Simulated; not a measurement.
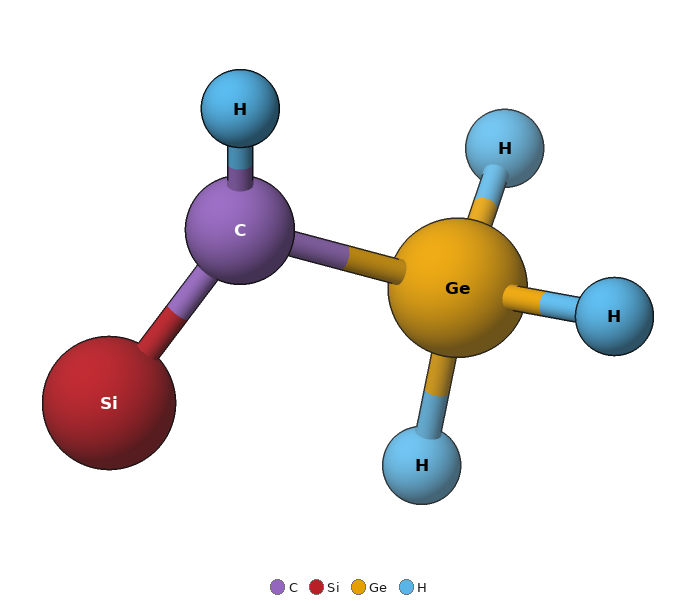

The computed structure is the end point of a PBE0-D4/def2-TZVP optimisation. No frequency run is at hand to confirm it as a minimum. Level of theory: RKS PBE0-D4/def2-TZVPP.

**Estimate the dispersion correction.**

−13.3 kJ/mol.

**What is the HOMO energy (Kohn–Sham orbital)?**

−6.74 eV.

**Give the LUMO energy (Kohn–Sham orbital) at this level.**

−2.18 eV.

Time and hardware: the PBE0-D4/def2-TZVPP run behind this (7 atoms in its input) took 4.3 s on 2 threads of Arm Neoverse V1. The host was shared with other jobs. The program was a development build.
